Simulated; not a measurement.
# Atomic motion in the optical modes of SiTe₂

A single layer of SiTe₂ with a hexagonal cell, 3.8 Å from its lowest to its highest nuclei. Drawn is one of the zone-centre modes. The arrows give direction and relative size of each atom's displacement. Modes computed with PBEsol by linear response (a plane-wave cutoff of 420 eV and 18 × 18 × 1 k-points).

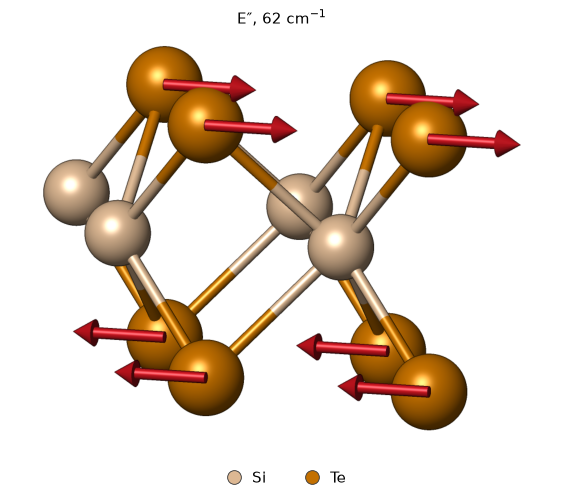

The E″ mode at 62 cm⁻¹ is twofold, so the motion can also point elsewhere; in it only Te atoms move.

Away from the zone centre this structure has imaginary frequencies with PBEsol, so it isn't stable at this level.

Run time: 2 min on 4 threads of Arm Neoverse V1, shared host (DFPT phonons, PBEsol, SiTe2, 3 atoms, k-mesh 18×18×1, cutoff 420 eV).
